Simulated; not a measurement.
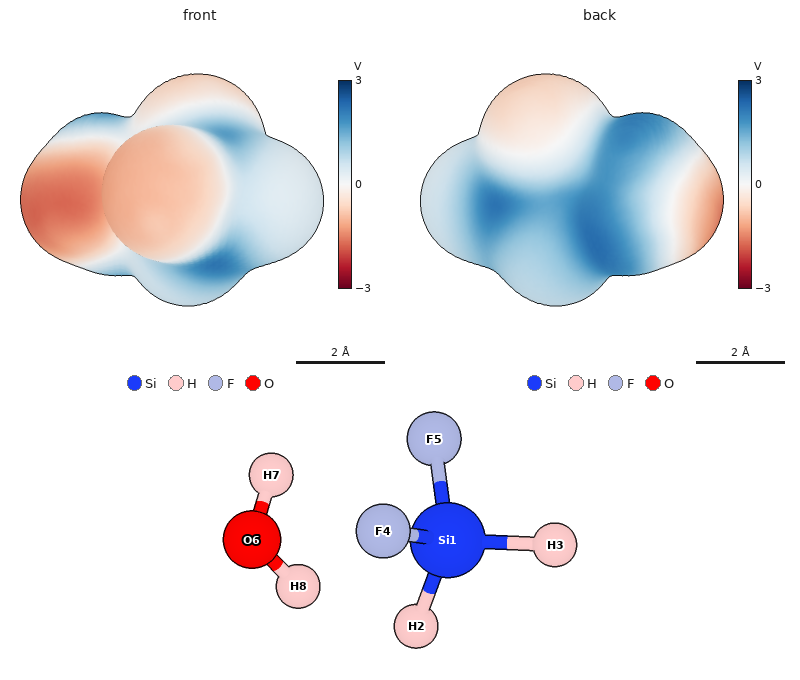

F2H2Si···H2O. The molecular electrostatic potential painted on the density surface at 0.002 e/bohr³, seen from the front and from behind; the colour scale runs from red (negative) to blue (positive). The bare structure is drawn below in the same view.

Not at a stationary point (largest force 1.0 eV/Å).

Theory: RKS B3LYP/def2-SVP.

```yaml
atoms:
  - { symbol: Si, position_ang: [0.2647, 0.0912, -0.0759] }
  - { symbol: H, position_ang: [0.1051, 0.1065, 1.3827] }
  - { symbol: H, position_ang: [1.6715, -0.0735, -0.5014] }
  - { symbol: F, position_ang: [-0.2832, 1.4453, -0.7526] }
  - { symbol: F, position_ang: [-0.5508, -1.1826, -0.6666] }
  - { symbol: O, position_ang: [-2.3788, 0.0225, 1.0677] }
  - { symbol: H, position_ang: [-2.5178, -0.7606, 0.5144] }
  - { symbol: H, position_ang: [-1.6953, -0.2786, 1.7090] }
```

Which sites attract a positive test charge, and which a negative one?

Answer. A positive charge is drawn to the negative regions and a negative charge to the positive ones. The most negative region (about −1.7 V) lies over O6, the most positive (about +2.2 V) over Si1 and H8. O6 is a likely acceptor of a hydrogen bond.

Cost: the B3LYP/def2-SVP relaxation behind this (8 atoms in its input) took 28 s of wall time on one thread of Arm Neoverse V1, with a peak memory of 0.15 GiB. The command was `dft run input.yaml --threads 1 --pin off --max-ram 2048MiB --backend cpu --events-out ev --progress --plain --runs-dir out`. The host was shared, and the program was a development build.
